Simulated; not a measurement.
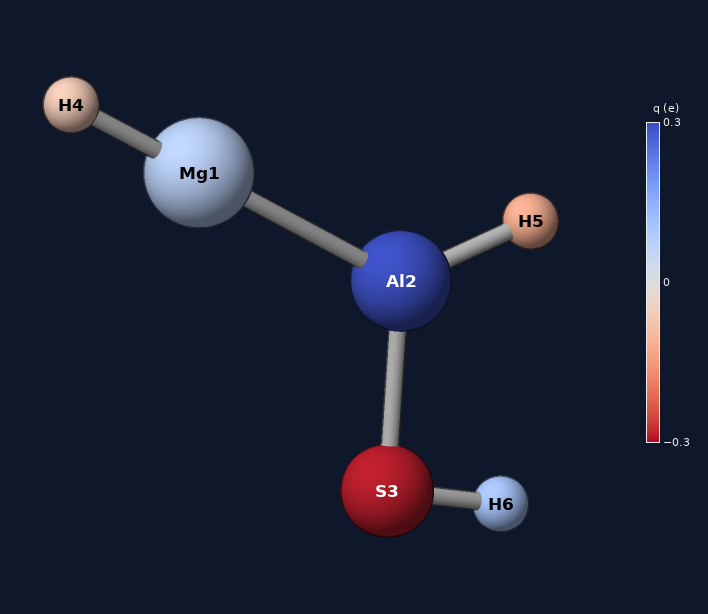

Atoms are coloured by their Mulliken charges. The computed structure is the end point of a PBE-D4/def2-SVP optimisation. No frequency run is at hand to confirm it as a minimum. Level of theory: RKS PBE-D4/def2-SVP.

Give the Mulliken charges atom by atom.

| atom | value (e) |
| --- | --- |
| Mg1 | 0.07 |
| Al2 | 0.29 |
| S3 | −0.29 |
| H4 | −0.06 |
| H5 | −0.11 |
| H6 | 0.10 |

Mulliken values depend strongly on the basis set and can even reverse the polarity of a bond.

Cost: the run behind this (6 atoms in its input) took 14 s of wall time on 2 threads of Arm Neoverse V1. The host was shared with other jobs. The program was a development build.
